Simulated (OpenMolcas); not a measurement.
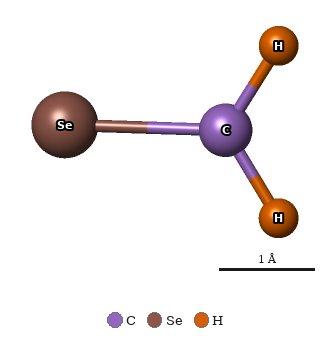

Fig. 1: The structure (ball-and-stick view, seen at a tilt).

# Single-point calculation of CH2Se (part 1 of 2)

CH2Se, SMILES C=[Se], computed with CASSCF/ANO-R1, sfX2C (OpenMolcas 26.06).

The geometry comes from this level: GFN2-xTB.

### Input
```
&GATEWAY
 Coord
 4
 angstrom
 C       -0.128780      -0.027400      -0.068080
 Se       1.382610       0.293160       0.728340
 H       -0.586540      -1.006840      -0.055410
 H       -0.667290       0.741080      -0.604840
 Basis
 ANO-R0
 Group
 NoSym

&SEWARD

&RASSCF
 FileOrb
 $CurrDir/step1.ScfOrb
 Spin
 1
 Nactel
 10 0 0
 Inactive
 16
 Ras2
 9
 OrbListing
 Nothing
>>> COPY $Project.RunFile RUNFIL1
>>> COPY $Project.RasOrb INPORB

&GATEWAY
 Coord
 4
 angstrom
 C       -0.128780      -0.027400      -0.068080
 Se       1.382610       0.293160       0.728340
 H       -0.586540      -1.006840      -0.055410
 H       -0.667290       0.741080      -0.604840
 Basis
 ANO-R1
 Group
 NoSym
 RICD

&SEWARD
>>> COPY $Project.RunFile RUNFIL2

&EXPBAS

&RASSCF
 FileOrb
 $Project.ExpOrb
 Spin
 1
 Nactel
 10 0 0
 Inactive
 16
 Ras2
 9
 OrbListing
 Nothing
 OrbAppear
 Compact
```

Hardware: 1 thread of Intel Xeon (Sapphire Rapids), 16 GiB of memory available, shared host.

Command:
```bash
export MOLCAS_MEM=1860
pymolcas step2.input > step2.log
```

### What the program printed
```
--- Start Module: gateway ---

                                              &GATEWAY

                       available to each process: 1.9 GB of memory, 1 thread

++    Symmetry information:
      ---------------------

                    Character Table for C1

                             E
                    a        1  x, y, xy, Rz, z, xz, Ry, yz, Rx, I
--

++    Basis set information:
      ----------------------

      Basis set label: C.ANO-R...2S1P.

      Electronic valence basis set:
      ------------------
      Associated Effective Charge   6.000000 au
      Associated Actual Charge      6.000000 au
      Nuclear Model: Finite nucleus - Gaussian distribution
        Gaussian exponent, Xi/bohr**(-2):  6.80775E+08

      Shell  nPrim  nBasis  Cartesian Spherical Contaminant
         s      12       2        X
         p       7       1        X

      Basis set label: SE.ANO-R...4S3P1D.

      Electronic valence basis set:
      ------------------
      Associated Effective Charge  34.000000 au
      Associated Actual Charge     34.000000 au
      Nuclear Model: Finite nucleus - Gaussian distribution
        Gaussian exponent, Xi/bohr**(-2):  2.41302E+08

      Shell  nPrim  nBasis  Cartesian Spherical Contaminant
         s      21       4        X
         p      15       3        X
         d       9       1                 X

      Basis set label: H.ANO-R...1S.

      Electronic valence basis set:
      ------------------
      Associated Effective Charge   1.000000 au
      Associated Actual Charge      1.000000 au
      Nuclear Model: Finite nucleus - Gaussian distribution
        Gaussian exponent, Xi/bohr**(-2):  2.12482E+09

      Shell  nPrim  nBasis  Cartesian Spherical Contaminant
         s       7       1        X
--

++    Molecular structure info:
      -------------------------

                    ************************************************
                    **** Cartesian Coordinates / bohr, angstrom ****
                    ************************************************

     Center  Label                x              y              z                     x              y              z
        1      C1              -0.243359      -0.051778      -0.128653             -0.128780      -0.027400      -0.068080
        2      SE2              2.612754       0.553992       1.376363              1.382610       0.293160       0.728340
        3      H3              -1.108400      -1.902652      -0.104710             -0.586540      -1.006840      -0.055410
        4      H4              -1.260995       1.400438      -1.142982             -0.667290       0.741080      -0.604840

                    ***************************************
                    *    InterNuclear Distances / bohr    *
                    ***************************************

               1 C1            2 SE2           3 H3            4 H4
    1 C1       0.000000
    2 SE2      3.284724        0.000000
    3 H3       2.043184        4.698475        0.000000
    4 H4       2.042886        4.697819        3.465790        0.000000

                    *******************************************
                    *    InterNuclear Distances / angstrom    *
                    *******************************************

               1 C1            2 SE2           3 H3            4 H4
    1 C1       0.000000
    2 SE2      1.738201        0.000000
    3 H3       1.081206        2.486326        0.000000
    4 H4       1.081048        2.485979        1.834017        0.000000

                    **************************************
                    *    Valence Bond Angles / degree    *
                    **************************************
                          Atom centers                 Phi
                      3 H3       1 C1       4 H4       116.03
--

            Nuclear Potential Energy             82.74161291 au

--- Stop Module: gateway /rc=_RC_ALL_IS_WELL_ ---

--- Start Module: seward ---

                                              &SEWARD

                       available to each process: 1.9 GB of memory, 1 thread

               SEWARD will generate:
                  Multipole Moment integrals up to order  2
                  Kinetic Energy integrals
                  Nuclear Attraction integrals (finite nuclei - Gaussian type)
                  One-Electron Hamiltonian integrals
                  Velocity integrals
                  Relativistic X2C integrals
                  Orbital angular momentum around (  2.1664   0.4593   1.1412 )
                  Velocity quadrupole around (  2.1664   0.4593   1.1412 )
                  Atomic mean-field integrals
                  Two-Electron Repulsion integrals

                   Integrals are discarded if absolute value <: 1.00E-14
                   Integral cutoff threshold is set to       <: 1.00E-16

            Nuclear Potential Energy             82.74161291 au

      Basis set specifications :
      Symmetry species         a
      Basis functions           25

--- Stop Module: seward /rc=_RC_ALL_IS_WELL_ ---
--- Module seward spent 1 second ---

--- Start Module: rasscf ---

                                              &RASSCF

                       available to each process: 1.9 GB of memory, 1 thread

      Header of the ONEINT file:
      --------------------------

      OrdInt status: non-squared

      Cartesian coordinates in angstrom:
      -----------------------------------------------------
      No.  Label        X            Y            Z
      -----------------------------------------------------
       1   C1        -0.12878000  -0.02740000  -0.06808000
       2   SE2        1.38261000   0.29316000   0.72834000
       3   H3        -0.58654000  -1.00684000  -0.05541000
       4   H4        -0.66729000   0.74108000  -0.60484000
      -----------------------------------------------------
      Nuclear repulsion energy =   82.74161291

++    Wave function specifications:
      -----------------------------

      Number of closed shell electrons          32
      Number of electrons in active shells      10
      Max number of holes in RAS1 space          0
      Max nr of electrons in RAS3 space          0
      Number of inactive orbitals               16
      Number of active orbitals                  9
      Number of secondary orbitals               0
      Spin quantum number                      0.0
      State symmetry                             1
--

++    Orbital specifications:
      -----------------------

      Symmetry species                           1
                                                 a
      Frozen orbitals                            0
      Inactive orbitals                         16
      Active orbitals                            9
      RAS1 orbitals                              0
      RAS2 orbitals                              9
      RAS3 orbitals                              0
      Secondary orbitals                         0
      Deleted orbitals                           0
      Number of basis functions                 25
--

++    CI expansion specifications:
      ----------------------------

      Number of CSFs                          5292
      Number of spin combinations             8001
      Number of determinants                 15876
      Number of root(s) required                 1
      Root chosen for geometry opt.              1
      CI root used                               1

      highest root included in the CI            1
      max. size of the explicit Hamiltonian    200
--

++    Optimization specifications:
      ----------------------------

      RASSCF algorithm: Conventional
      Maximum number of macro iterations       200
      Maximum number of SX iterations          100
      Threshold for RASSCF energy            1.000E-08
      Threshold for max MO rotation          1.000E-01
      Threshold for max BLB element          1.000E-04
      Level shift parameter                  5.000E-01
      Make Quasi-Newton update
--

      The MO-coefficients are taken from the file:
      step1.ScfOrb
      Title: SCF orbitals

      Total molecular charge    0.00

      ************************************************************************************************************************
      *                                            Wave function control section                                             *
      ************************************************************************************************************************

                                         RASSCF iterations: Energy and convergence statistics
                                         ----------------------------------------------------

          iter iter root      energy       change     param      element    value   shift minimum  type update hh:mm:ss
 Nr of preliminary CI iterations:   5
      Total energies have been shifted. Add                -2000.00 au
        1   1   11    1  -467.00090269    0.00E+00  -4.01E-01*  16  23 1 -1.55E-02*  0.00   0.00    SX    NO    0:00:00
        2   4    8    1  -467.01392817   -1.30E-02* -1.38E-01*  16  17 1 -5.92E-03*  0.00   0.00    SX    NO    0:00:00
        3   3    7    1  -467.01571559   -1.79E-03* -5.08E-02   16  23 1  4.38E-03*  0.00   0.00    SX    NO    0:00:00
        4   3    7    1  -467.01599684   -2.81E-04*  1.97E-02   16  23 1  3.05E-03*  0.00   0.00    SX    NO    0:00:00
        5   3    6    1  -467.01604996   -5.31E-05* -1.52E-02   16  23 1  1.50E-03*  0.00   1.80    LS   YES    0:00:00
        6   4    6    1  -467.01606301   -1.31E-05*  9.54E-04   16  25 1 -5.30E-04*  0.00   1.05    QN   YES    0:00:00
        7   3    5    1  -467.01606332   -3.11E-07* -4.53E-04   16  25 1 -1.22E-04*  0.00   1.26    QN   YES    0:00:00
        8   3    5    1  -467.01606335   -2.41E-08* -7.42E-05   16  23 1 -2.45E-05   0.00   1.10    QN   YES    0:00:00
        9   1    4    1  -467.01606335   -7.78E-10  -4.59E-05   16  23 1 -5.18E-06   0.00   1.13    QN   YES    0:00:00
      Convergence after  9 iterations
       10   1    4    1  -467.01606335   -4.64E-11  -4.59E-05   16  24 1 -4.15E-07   0.00   1.13    QN   YES    0:00:00

      ************************************************************************************************************************
                                                      Wave function printout:
                       occupation of active orbitals, and spin coupling of open shells (u,d: Spin up or down)
      ************************************************************************************************************************

      Note: transformation to natural orbitals
      has been made, which may change the order of the CSFs.

      printout of CI-coefficients larger than  0.05 for root  1
      energy=   -2467.016063
      conf/sym  111111111     Coeff  Weight
             1  222220000  -0.94407 0.89127
           176  222022000   0.23683 0.05609
           246  22ud2u00d  -0.09390 0.00882
           327  u22d2ud00   0.06269 0.00393
           416  220220002   0.06865 0.00471
           540  202220020   0.06641 0.00441
           584  ud2220ud0  -0.05791 0.00335
           691  22uu2d00d  -0.06705 0.00450

      Natural orbitals and occupation numbers for root  1
      sym 1:   1.978277   1.975888   1.965835   1.858372   1.995467   0.144660   0.022290   0.024467   0.034744

      ************************************************************************************************************************
      *                                                    Final results                                                     *
      ************************************************************************************************************************

++    Final optimization conditions:
      ------------------------------

      Average CI energy                           -2467.01606335
      RASSCF energy for state  1                  -2467.01606335
      Super-CI energy                                -0.00000000
      RASSCF energy change                            0.00000000
      Max change in MO coefficients              -4.516E-05
      Max non-diagonal density matrix element    -4.594E-05
      Maximum BLB matrix element                 -4.152E-07
      (orbital pair  16,  24 in symmetry   1)
      Norm of electronic gradient            6.493E-07
--

      Final state energy(ies):
      ------------------------

::    RASSCF root number  1 Total energy:  -2467.01606335
      Von Neumann Entropy (Root   1) =  0.68470

      Mulliken population analysis for root number:  1
      -----------------------------------------------

++    Molecular charges:
      ------------------

      Mulliken charges per centre
      ---------------------------

                C1      SE2     H3      H4
      Total    6.7369 33.8101  0.7266  0.7264

      N-E     -0.7369  0.1899  0.2734  0.2736

      Total electronic charge=   42.000000

      Total            charge=   -0.000000
--

      Expectation values of various properties for root number:  1
      -----------------------------------------------------------

++    Molecular properties:
      ---------------------

      Charge (e):
                      =   -0.0000
      Dipole Moment (debye):
      Origin of the operator (angstrom)=    1.1464    0.2431    0.6039
                   X= -2.4072E-01               Y= -5.0453E-02               Z= -1.2614E-01           Total=  2.7642E-01
      Quadrupole Moment (debye*angstrom):
      Origin of the operator (angstrom)=    1.1464    0.2431    0.6039
                  XX= -2.6147E+01              XY=  3.2106E-02              XZ= -1.3698E-01              YY= -2.7612E+01
                  YZ=  5.0113E-01              ZZ= -2.6157E+01
      In traceless form (debye*angstrom)
                  XX=  7.3749E-01              XY=  4.8159E-02              XZ= -2.0547E-01              YY= -1.4601E+00
                  YZ=  7.5169E-01              ZZ=  7.2261E-01
--

      LoProp population analysis for root number:  1
      -----------------------------------------------

++    LoProp analysis:
      ----------------

++    Static properties:
      ------------------

      LoProp Charges per center

                   C1       SE2      H3       H4
      Nuclear      6.0000  34.0000   1.0000   1.0000
      Electronic  -6.5721 -33.8151  -0.8065  -0.8064

      Total       -0.5721   0.1849   0.1935   0.1936
--

      Natural Bond Order analysis for root number:  1

++    Natural Bond Order analysis
      ---------------------------
      Based on LoProp computed density
      -------------------------------------------------------------------------------------
      Atom A       Atom B       Bond Order
      -------------------------------------------------------------------------------------
      NBO located      0.997 non-bonded electrons on atom C1
      NBO located      0.997 non-bonded electrons on atom SE2
      NBO located      0.999 non-bonded electrons on atom SE2
      NBO located      1.000 non-bonded electrons on atom SE2
      NBO located      1.000 non-bonded electrons on atom SE2
      NBO located      1.000 non-bonded electrons on atom SE2
      NBO located      1.000 non-bonded electrons on atom SE2
      NBO located      1.000 non-bonded electrons on atom SE2
      NBO located      1.000 non-bonded electrons on atom SE2
      NBO located      1.000 non-bonded electrons on atom SE2
      NBO located      1.000 non-bonded electrons on atom SE2
      NBO located      1.000 non-bonded electrons on atom SE2
      NBO located      1.000 non-bonded electrons on atom SE2
      NBO located      1.000 non-bonded electrons on atom SE2
      NBO located      1.000 non-bonded electrons on atom SE2
      The remaining    6.660 electrons are to be considered as diffuse
--

--

      Average orbitals are written to the RASORB file
      Natural orbitals for root   1 are written to the RASORB.1 file
      Spin density orbitals for root   1 are written to the SPDORB.1 file

--- Stop Module: rasscf /rc=_RC_ALL_IS_WELL_ ---
--- Module rasscf spent 1 second ---

>>> COPY step2.RunFile RUNFIL1

>>> COPY step2.RasOrb INPORB

--- Start Module: gateway ---

                                              &GATEWAY
```

Run time: the OpenMolcas run behind this (4 atoms in its input) took 14 s (wall time) on one thread of Intel Xeon Platinum 8488C (Sapphire Rapids). The machine was shared, so the time is rough.
